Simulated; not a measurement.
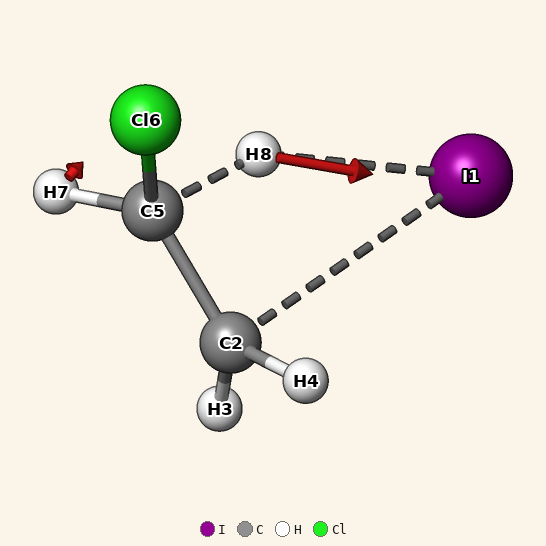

The arrows show one normal mode. Broken sticks mark bonds that form or break. Harmonic vibrations computed with RKS PBE0-D4/def2-TZVP, core potentials on I at a stationary point of the same level. It is a saddle point of order 1.

> Estimate its harmonic wavenumber.

1600i cm⁻¹; it is mode 1 of 18 counted from the lowest. It is the reaction coordinate: I1–H8 forms (2.10 Å), I1–C2 breaks (2.98 Å), C5–H8 breaks (1.27 Å), or the reverse.

Time and hardware: the PBE0-D4/def2-TZVP vibrational analysis behind this (8 atoms in its input) needed 51 s (wall time) on 4 threads of Intel Xeon 6975P-C. The host was shared with other jobs. The program was a development build.
